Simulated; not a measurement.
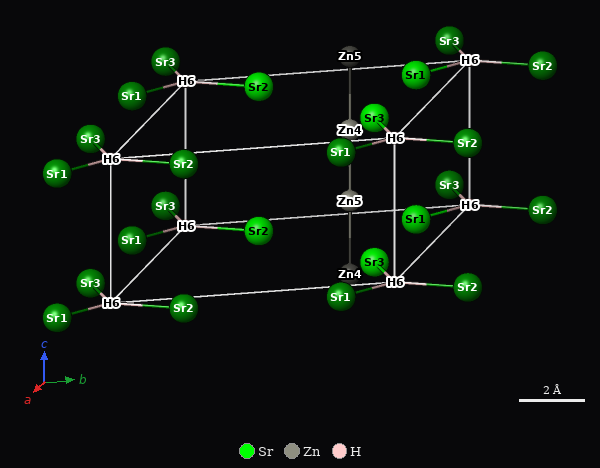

**Figure 1.** The structure as given in the input (ball-and-stick view of the cell of the calculation, seen slightly off an axis; neighbours outside the cell are drawn fainter; atoms are numbered from 1 in the order of the input).

# Sr₃Zn₂H: single-point calculation

System: Sr₃Zn₂H (6 atoms in the cell).
Method: DFT, PBE, dispersion d3bjatm, plane waves, PAW, spin-polarised.

The structure was made by a generator, so it may or may not be a known phase. Figures and captions count atoms from 1; the log counts them from 0 in places.

**The input**
```yaml
crystal:
  lattice:
    - [9.1518976685, 0.0, 0.0]
    - [-4.5759488343, 7.9257758738, 0.0]
    - [0.0, 0.0, 4.6634060185]
  atoms:
    - { symbol: Sr, position: [0.1487749116, 0.8512250884, 0.0] }
    - { symbol: Sr, position: [0.1487749116, 0.2975498232, 0.0] }
    - { symbol: Sr, position: [0.7024501768, 0.8512250884, 0.0] }
    - { symbol: Zn, position: [0.3333333333, 0.6666666667, 0.7452471328] }
    - { symbol: Zn, position: [0.3333333333, 0.6666666667, 0.2547528672] }
    - { symbol: H, position: [0.0, 0.0, 0.0] }
basis:
  ecutwfc: 420
kpoints:
  mp_grid: { grid: [6, 6, 8] }
hamiltonian:
  xc: pbe
  dispersion: d3bjatm
scf:
  occupations: { method: gaussian, width: 0.1 }
output:
  forces: true
  eigenvalues: true
  stress: true
magnetization:
  spin_polarized: true
```

Hardware: 1 thread of Arm Neoverse V2, 24 GiB of memory available, shared host.

Launched with:
```bash
dft run input.yaml --threads 1 --pin off --max-ram 2560MiB --backend cpu --events-out ev --progress --plain --runs-dir out
```

**The program's output**
```
Engine: dft, aarch64-unknown-linux-gnu
Pseudopotentials: kind: paw
Pseudopotential: Sr, paw, valence charge 10, recommended cutoff 420 eV (normal), Sr.paw
Pseudopotential: Zn, paw, valence charge 12, recommended cutoff 420 eV (normal), Zn.paw
Pseudopotential: H, paw, valence charge 1, recommended cutoff 420 eV (normal), H.paw
Functional definition: PBE
  parameter kappa = 0.804
  parameter beta = 0.06672455060314922
  exchange = pbe_x(kappa = kappa, mu = beta*pi^2/3)
  correlation = pbe_c(beta = beta)
Crystal: 6 atoms, lattice volume = 338.264 Å³
Basis set: ecut = 420 eV, 6663 PW (Γ), exchange–correlation on 128×128×64 points (8 copies of the dense FFT grid, shifted against one another)
Bands: 34, of which v1, the nominal top of the filled ones, is band 28 counted from 1 (27 counted from 0)
Symmetry: 12 space group operations
Space group: P-6m2 (ITA 187), of the structure as read, at distance tolerance 7.0e-5 Å
k-points: 35 of 288 (time reversal used)
Non-local potential: Sr, projectors of the file, l = 0: 3, l = 1: 2, l = 2: 2
Non-local potential: Zn, projectors of the file, l = 0: 2, l = 1: 2, l = 2: 3, l = 3: 1
Non-local potential: H, projectors of the file, l = 0: 2, l = 1: 1
PAW form: soft (Blöchl's): semilocal exchange-correlation on the pseudo side does not see the compensation charge
PAW one-centre angular grid: Sr, 110 points (default); XC on 64 Gauss nodes
PAW one-centre angular grid: Zn, 590 points (default); XC on 64 Gauss nodes
PAW one-centre angular grid: H, 110 points (default); XC on 64 Gauss nodes
Initial density: superposition of atomic densities (chi_scale 0.1, normalization cell, long waves kept (reshape's long-wave potential 0.12 eV rms))
Initial wavefunctions: pseudopotential atomic-orbital guess
Functional: x = pbe(κ = 0.804, μ = 0.2195149727645171), c = pbe(β = 0.06672455060314922)
SCF iter   1: F=—  HF=-17290.000989 eV  |F-HF|=—  |Δ(HF+E_count)|=         —  Δρ=3.30e-2 (↑3.30e-2 ↓3.30e-2)  dr2=2.02e1  dr2_m=0.00e0  M=0.000 μB ∫|m|=0.000 μB  β_m=0.30  ethr=3.10e-3  ⟨swp⟩=11.9  Hψ=7578  notcnv=0
preconditioner: auto → none  [metal: Δε(μ)=0.037 eV  Ē_g=4.004 eV  σ=0.100 eV  W_gap=0.20  n_scr=44 (ndim 8)  ℏωp=11.2 eV  f_vac=0.213  D(μ)=4.79/eV (n_scr^D=32)  sad-step TF]
SCF iter   2: F=—  HF=-17287.148749 eV  |F-HF|=—  |Δ(HF+E_count)|=    2.85e0  Δρ=9.62e-3 (↑9.62e-3 ↓9.62e-3)  dr2=4.75e0  dr2_m=0.00e0  M=0.000 μB ∫|m|=0.000 μB  β_m=0.33  ethr=3.10e-3  ⟨swp⟩=3.6  Hψ=2721  notcnv=0  defer=19
SCF iter   3: F=—  HF=-17286.079820 eV  |F-HF|=—  |Δ(HF+E_count)|=    1.07e0  Δρ=5.64e-3 (↑5.64e-3 ↓5.64e-3)  dr2=2.27e0  dr2_m=0.00e0  M=0.000 μB ∫|m|=0.000 μB  β_m=0.30  ethr=3.10e-3  ⟨swp⟩=4.6  Hψ=2723  notcnv=0  defer=31
SCF iter   4: F=—  HF=-17282.341447 eV  |F-HF|=—  |Δ(HF+E_count)|=    3.74e0  Δρ=1.09e-2 (↑1.04e-2 ↓1.09e-2)  dr2=1.34e0  dr2_m=2.97e-1  M=5.752 μB ∫|m|=5.752 μB  ethr=3.10e-3  ⟨swp⟩=3.4  Hψ=1872  notcnv=0  defer=22
Mixer restart at iter 4: flushing history
SCF iter   5: F=—  HF=-17284.810078 eV  |F-HF|=—  |Δ(HF+E_count)|=         —  Δρ=6.81e-3 (↑6.81e-3 ↓6.63e-3)  dr2=2.19e-1  dr2_m=1.08e-1  M=2.739 μB ∫|m|=2.804 μB  β_m=0.30  ethr=2.44e-3  ⟨swp⟩=5.6  Hψ=5782  notcnv=0  defer=77
SCF iter   6: F=—  HF=-17285.025544 eV  |F-HF|=—  |Δ(HF+E_count)|=   2.15e-1  Δρ=4.77e-3 (↑4.50e-3 ↓4.77e-3)  dr2=5.65e-2  dr2_m=5.54e-2  M=2.613 μB ∫|m|=2.656 μB  β_m=0.50  ethr=3.99e-4  ⟨swp⟩=3.2  Hψ=4213  notcnv=0  defer=75
SCF iter   7: F=—  HF=-17285.470541 eV  |F-HF|=—  |Δ(HF+E_count)|=   4.45e-1  Δρ=3.77e-3 (↑3.77e-3 ↓3.26e-3)  dr2=9.76e-2  dr2_m=3.15e-2  M=1.596 μB ∫|m|=1.635 μB  β_m=0.45  ethr=1.03e-4  ⟨swp⟩=3.8  Hψ=5054  notcnv=0  defer=77
SCF iter   8: F=—  HF=-17285.612400 eV  |F-HF|=—  |Δ(HF+E_count)|=   1.42e-1  Δρ=2.55e-3 (↑2.55e-3 ↓2.52e-3)  dr2=4.38e-2  dr2_m=1.83e-2  M=1.157 μB ∫|m|=1.187 μB  β_m=0.50  ethr=1.03e-4  ⟨swp⟩=3.4  Hψ=4450  notcnv=0  defer=58
SCF iter   9: F=—  HF=-17285.713905 eV  |F-HF|=—  |Δ(HF+E_count)|=   1.02e-1  Δρ=1.63e-3 (↑1.63e-3 ↓1.18e-3)  dr2=1.76e-2  dr2_m=3.61e-3  M=0.827 μB ∫|m|=0.850 μB  β_m=0.47  ethr=7.96e-5  ⟨swp⟩=2.6  Hψ=4783  notcnv=0  defer=57
SCF iter  10: F=—  HF=-17285.747430 eV  |F-HF|=—  |Δ(HF+E_count)|=   3.35e-2  Δρ=6.51e-4 (↑3.95e-4 ↓6.51e-4)  dr2=7.88e-3  dr2_m=6.70e-4  M=0.562 μB ∫|m|=0.617 μB  β_m=0.53  ethr=3.20e-5  ⟨swp⟩=2.5  Hψ=4011  notcnv=0  defer=49
SCF iter  11: F=—  HF=-17285.749288 eV  |F-HF|=—  |Δ(HF+E_count)|=   1.86e-3  Δρ=3.52e-4 (↑3.18e-4 ↓3.52e-4)  dr2=6.94e-4  dr2_m=3.25e-4  M=0.552 μB ∫|m|=0.587 μB  β_m=0.70  ethr=1.43e-5  ⟨swp⟩=2.2  Hψ=2706  notcnv=0  defer=38
SCF iter  12: F=—  HF=-17285.754903 eV  |F-HF|=—  |Δ(HF+E_count)|=   5.62e-3  Δρ=1.88e-4 (↑1.82e-4 ↓1.88e-4)  dr2=1.64e-4  dr2_m=9.52e-5  M=0.463 μB ∫|m|=0.513 μB  β_m=0.75  ethr=1.26e-6  ⟨swp⟩=3.2  Hψ=4414  notcnv=0  defer=36
SCF iter  13: F=—  HF=-17285.757164 eV  |F-HF|=—  |Δ(HF+E_count)|=   2.26e-3  Δρ=1.16e-4 (↑9.82e-5 ↓1.16e-4)  dr2=1.78e-4  dr2_m=3.07e-5  M=0.393 μB ∫|m|=0.477 μB  β_m=0.88  ethr=2.98e-7  ⟨swp⟩=3.5  Hψ=4500  notcnv=0  defer=35
SCF iter  14: F=—  HF=-17285.757789 eV  |F-HF|=—  |Δ(HF+E_count)|=   6.25e-4  Δρ=5.44e-5 (↑3.73e-5 ↓5.44e-5)  dr2=4.05e-5  dr2_m=4.63e-6  M=0.360 μB ∫|m|=0.462 μB  β_m=0.87  ethr=2.98e-7  ⟨swp⟩=3.7  Hψ=4478  notcnv=0  defer=35
SCF iter  15: F=—  HF=-17285.758077 eV  |F-HF|=—  |Δ(HF+E_count)|=   2.88e-4  Δρ=2.00e-5 (↑1.79e-5 ↓2.00e-5)  dr2=5.28e-6  dr2_m=7.38e-7  M=0.346 μB ∫|m|=0.456 μB  β_m=0.78  ethr=7.36e-8  ⟨swp⟩=3.1  Hψ=4503  notcnv=0  defer=33
SCF iter  16: F=—  HF=-17285.758088 eV  |F-HF|=—  |Δ(HF+E_count)|=   1.14e-5  Δρ=1.33e-5 (↑1.09e-5 ↓1.33e-5)  dr2=5.71e-7  dr2_m=4.18e-7  M=0.345 μB ∫|m|=0.453 μB  β_m=0.89  ethr=9.60e-9  ⟨swp⟩=2.9  Hψ=3631  notcnv=0  defer=33
SCF iter  17: F=—  HF=-17285.758098 eV  |F-HF|=—  |Δ(HF+E_count)|=   9.55e-6  Δρ=1.19e-5 (↑8.53e-6 ↓1.19e-5)  dr2=2.03e-6  dr2_m=2.70e-7  M=0.343 μB ∫|m|=0.449 μB  β_m=0.94  ethr=1.04e-9  ⟨swp⟩=3.7  Hψ=4624  notcnv=0  defer=33  recentre
SCF iter  18: F=—  HF=-17285.758107 eV  |F-HF|=—  |Δ(HF+E_count)|=   9.18e-6  Δρ=9.10e-6 (↑9.10e-6 ↓8.54e-6)  dr2=1.28e-6  dr2_m=1.27e-7  M=0.340 μB ∫|m|=0.443 μB  β_m=0.85  ethr=1.04e-9  ⟨swp⟩=4.0  Hψ=4750  notcnv=0  defer=33
SCF iter  19: F=—  HF=-17285.758112 eV  |F-HF|=—  |Δ(HF+E_count)|=   4.64e-6  Δρ=6.49e-6 (↑6.41e-6 ↓6.49e-6)  dr2=3.63e-7  dr2_m=3.50e-8  M=0.339 μB ∫|m|=0.438 μB  β_m=0.69  ethr=1.04e-9  ⟨swp⟩=4.0  Hψ=4673  notcnv=0  defer=33
SCF iter  20: F=—  HF=-17285.758112 eV  |F-HF|=—  |Δ(HF+E_count)|=   3.41e-7  Δρ=3.37e-6 (↑1.49e-6 ↓3.37e-6)  dr2=2.14e-7  dr2_m=1.18e-8  M=0.339 μB ∫|m|=0.437 μB  β_m=0.59  ethr=6.59e-10  ⟨swp⟩=2.9  Hψ=4415  notcnv=0  defer=33
SCF iter  21: F=—  HF=-17285.758112 eV  |F-HF|=—  |Δ(HF+E_count)|=   2.98e-7  Δρ=1.10e-6 (↑1.06e-6 ↓1.10e-6)  dr2=2.84e-9  dr2_m=3.45e-9  M=0.338 μB ∫|m|=0.436 μB  β_m=0.79  ethr=1.82e-10  ⟨swp⟩=11.3  Hψ=15459  notcnv=0
SCF iter  22: F=—  HF=-17285.758112 eV  |F-HF|=—  |Δ(HF+E_count)|=   2.95e-8  Δρ=3.85e-7 (↑3.85e-7 ↓3.67e-7)  dr2=1.62e-10  dr2_m=4.20e-10  M=0.338 μB ∫|m|=0.435 μB  β_m=0.90  ethr=5.17e-12  ⟨swp⟩=4.7  Hψ=6798  notcnv=0
SCF iter  23: F=-17285.758112 eV  HF=-17285.758112 eV  |F-HF|=2.00e-10  |Δ(HF+E_count)|=   3.58e-9  Δρ=1.16e-7 (↑1.16e-7 ↓1.03e-7)  dr2=4.15e-11  dr2_m=3.05e-11  M=0.338 μB ∫|m|=0.435 μB  ethr=1.00e-12  ⟨swp⟩=3.5  Hψ=5759  notcnv=0
SCF 1 converged in 23 iterations: F = -17285.758112 eV  dr2 = 4.15e-11
  greatest PAW one-centre occupation: 0.987 electrons in one spin orbital (limit 2), on the Sr atom at site 2 (counted from 0), in its partial waves of l = 0
```

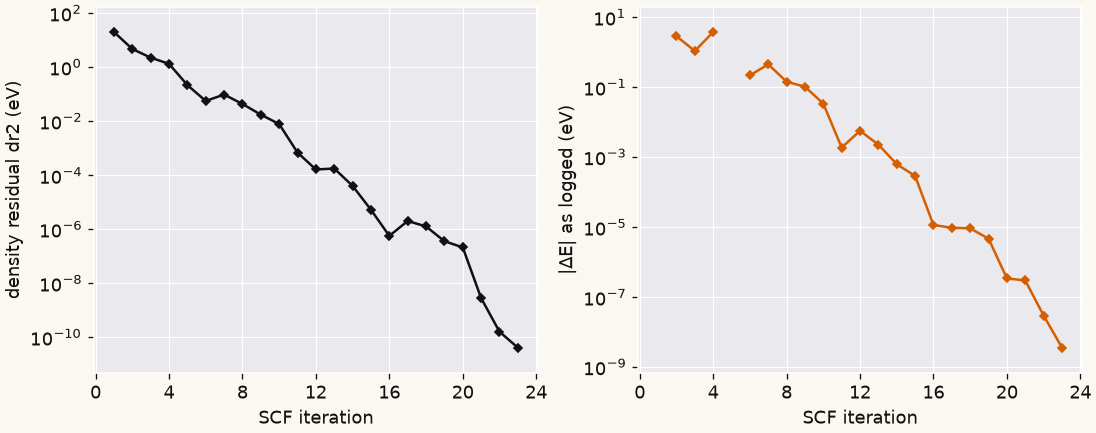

**Figure 2.** Convergence of the self-consistent field: density residual dr2 and size of the energy change against the SCF iteration. The residual comes down, with one marked jump up, by a factor of about 4, at step 17.

```
SCF converged after 23 iterations
Magnetization: 0.3379 μB (27.6690 up, 27.3310 down)
Absolute magnetization: 0.4354 μB (∫|ρ↑−ρ↓|, with the PAW one-centre terms)
Spin contamination: 0.0456 ħ² per cell (⟨S²⟩ above its minimum at these occupations)
Per-site moments (μB) at R_I (Å): [(0.008836950875438914, 0.9728041991107915), (0.008836950875438999, 0.9728041991107915), (0.008836950875438938, 0.9728041991107916), (0.00045289823598454237, 0.9435417379734956), (0.00045289823598446436, 0.9435417379734956), (0.008602674685410188, 0.9728041991107915)]
Free energy (F): -17285.758112 eV
Harris-Foulkes:  -17285.758112 eV  (|F-HF|=2.00e-10)
Internal energy: -17285.738898 eV  (E = F + TS)
E sigma→0 (E₀):  -17285.748505 eV
Entropy (-TS):   -0.019214 eV (-3.202 meV/atom)
Fermi energy:    2.351232 eV
--- Per-component energies (eV) ---
  E_band       = -608.861985
  E_kinetic    = 1000.127717
  E_local      = -9739.867316  (includes V_loc(G=0)·N_el)
  E_nonlocal   = 1825.242268
  E_hartree    = 3898.656527
  E_xc         = -797.588313
  E_vxc        = -593.538272  (∫ρ·V_xc dr)
  E_paw        = -11729.364775  (= ΣΔE_a)
  E_vpaw       = -898.137264  (= ΣTr[D̂ρ^β])
  E_aug_tail   = -0.001942  (compensation charges beyond the density's cutoff)
  E_ewald      = -1742.249810
  E_disp       = -0.693255  (pairwise vdW)
  E_smearing   = -0.019214  (= −TS)
  E_closure    = 0.000000  (closes the sum)
  Σ components = -17285.758112   (vs F -17285.758112, Δ=0.00e0)
--- Forces (eV/Å), atoms counted from 1 ---
  atom   1  Sr     0.04195242    -0.02422124    -0.00000000
  atom   2  Sr    -0.00000000     0.04844249     0.00000000
  atom   3  Sr    -0.04195242    -0.02422124     0.00000000
  atom   4  Zn     0.00000000     0.00000000    -0.02596587
  atom   5  Zn     0.00000000     0.00000000     0.02596587
  atom   6  H     -0.00000000    -0.00000000     0.00000000
  max |Σ_I F_I| component: 1.21e-17 eV/Å
--- Stress (GPa, compression-positive) ---
       -0.242114       0.000000       0.000000
        0.000000      -0.242114       0.000000
        0.000000       0.000000      -0.344684
  P = ⅓ Tr σ = -0.2763 GPa (-2.763 kbar)
--- Band table (eV; the first three rows and the last of 70) ---
  k-point 0 ↑: bands = ["-34.6222", "-34.6149", "-34.6149", "-16.7164", "-16.7164", "-16.6716", "-16.6137", "-16.5983", "-16.5858", "-16.5858", "-16.4689", "-16.4689", "-6.1945", "-5.4896", "-5.4896", "-5.0644", "-5.0644", "-4.8696", "-4.8696", "-4.4767", "-4.4767", "-4.3652", "-3.5486", "-1.7653", "0.9005", "0.9005", "1.2872", "2.4555", "2.6274", "2.6274", "3.2746", "3.6324", "3.6324", "3.6582"]
  k-point 1 ↑: bands = ["-34.6220", "-34.6147", "-34.6147", "-16.7159", "-16.7159", "-16.6712", "-16.6129", "-16.6042", "-16.5913", "-16.5913", "-16.4684", "-16.4684", "-6.1126", "-5.4571", "-5.4571", "-5.0570", "-5.0570", "-4.8769", "-4.8769", "-4.5236", "-4.5236", "-4.4184", "-3.4751", "-1.7373", "1.0342", "1.0342", "1.1280", "1.7149", "2.6845", "2.6845", "3.1851", "3.6756", "3.6756", "4.5916"]
  k-point 2 ↑: bands = ["-34.6215", "-34.6142", "-34.6142", "-16.7146", "-16.7146", "-16.6701", "-16.6183", "-16.6109", "-16.6046", "-16.6046", "-16.4672", "-16.4672", "-5.8821", "-5.3629", "-5.3629", "-5.0360", "-5.0360", "-4.8979", "-4.8979", "-4.6521", "-4.6521", "-4.5757", "-3.2528", "-1.6752", "0.0588", "1.4110", "1.4110", "1.7087", "2.8165", "2.8165", "3.0389", "3.7011", "3.7011", "4.3987"]
  k-point 34 ↓: bands = ["-34.6097", "-34.6031", "-34.6028", "-16.7127", "-16.7098", "-16.6734", "-16.6116", "-16.6010", "-16.5991", "-16.5765", "-16.4642", "-16.4501", "-5.2483", "-5.0972", "-5.0551", "-5.0551", "-5.0134", "-5.0086", "-4.9740", "-4.9739", "-4.9555", "-4.9550", "-2.1786", "-1.8839", "-1.7176", "2.4336", "2.4483", "2.6206", "2.6406", "2.7754", "3.3318", "3.5065", "3.5165", "3.6293"]
```

**Summary**

- outcome: converged
- space group (tolerance 0.01 Å): P-6m2 (187)
- electrons treated: 55
- free energy: −17285.7581 eV
- Fermi energy: 2.351 eV
- gap on the k-point mesh: none (metallic)
- net moment of the cell: 0.34 μB
- integrated absolute moment: 0.44 μB
- pressure: −0.28 GPa
- largest force (length of the vector): 0.048 eV/Å
- wall time: 2.4 min
- peak memory: 0.86 GiB

Settings chosen away from the usual ones: hamiltonian.dispersion set to d3bjatm; magnetization set to {"spin_polarized": true}. Warnings of the run: spin is on but no starting moments are given.
